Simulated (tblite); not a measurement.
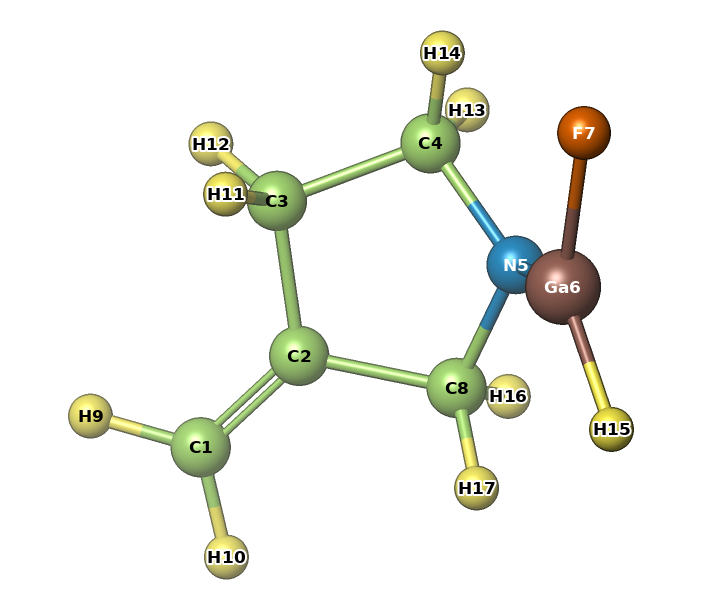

N5 lies behind Ga6. The molecule seen a little off the Ga6–N5 bond, Ga6 in front. Distant atoms are faded towards the background colour. The computed structure is the end point of a GFN2-xTB optimisation. A GFN2-xTB frequency run at this geometry shows a minimum.

Q: What is the torsion angle F7–Ga6–N5–C4? The sign is positive where the front bond must turn clockwise to cover the back bond.

A: −31°, synclinal (gauche).

Run time: the GFN2-xTB harmonic vibrations run behind this (17 atoms in its input) needed 0.98 s (wall time) on one thread of Arm Neoverse N1, with a peak memory of 0.18 GiB. The host was shared with other jobs, which can slow a run.
